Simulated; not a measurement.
The input:

```
crystal:
  lattice:
    - [4.1445845648, 0.0, 0.0]
    - [0.0, 4.1445845648, 0.0]
    - [0.0, 0.0, 5.7690021746]
  atoms:
    - { symbol: Hf, position: [0.5, 0.5, 0.5] }
    - { symbol: Hf, position: [0.0, 0.0, 0.5] }
    - { symbol: W, position: [0.5, 0.5, 0.0] }
    - { symbol: S, position: [0.0, 0.5, 0.8033415275] }
    - { symbol: S, position: [0.5, 0.0, 0.1966584725] }
basis:
  ecutwfc: 420
kpoints:
  mp_grid: { grid: [10, 10, 8] }
  band_path:
    path:
      - [[0.0, 0.0, 0.0], [0.0, 0.5, 0.0], [0.5, 0.5, 0.0], [0.0, 0.0, 0.0], [0.0, 0.0, 0.5], [0.0, 0.5, 0.5], [0.5, 0.5, 0.5], [0.0, 0.0, 0.5]]
      - [[0.0, 0.5, 0.0], [0.0, 0.5, 0.5]]
      - [[0.5, 0.5, 0.0], [0.5, 0.5, 0.5]]
    npoints: 14
hamiltonian:
  xc: pbe
scf:
  occupations: { method: gaussian, width: 0.1 }
  n_extra_bands: 12
output:
  forces: true
  stress: true
  eigenvalues: true
  populations: true
  dos: { projected: true, de: 0.02, nscf_kmesh: { grid: [12, 12, 10] } }
  bader: true
  write_density: true
  write_potential: true
  elf: true
  volumetric_format: npy
```

Run as:
```bash
dft run input.yaml --threads 1 --pin off --max-ram 2560MiB --backend cpu --events-out ev --progress --plain --runs-dir out
```

Predict the main features of the band structure. The path is Γ–X–M–Γ–Z–R–A–Z|X–R|M–A.

A metal: 2 bands cross the Fermi level along this path. The last band that the electron count would fill rises to 0.46 eV above the Fermi level at Z, leaving holes there, and the next band dips to 0.21 eV below it between Z and R, holding electrons: an overlap of 0.67 eV. At Z the nearest levels lie 0.81 eV below and 0.46 eV above the Fermi level.

The structure is an invented one, so it need not be a known or stable phase. Spin-orbit coupling is left out, which matters for W and Hf.

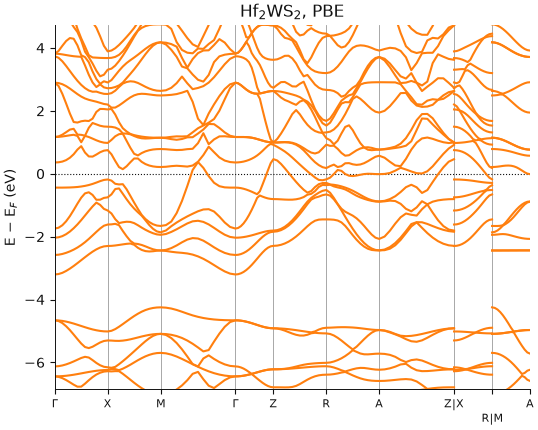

Band structure. Energies are counted from the Fermi level.

The PBE single point behind this (5 atoms in its input) needed 3.5 min of wall time on one thread of AMD EPYC 7R43 (Zen 3), with a peak memory of 0.87 GiB. The host was shared, and the program was a development build.
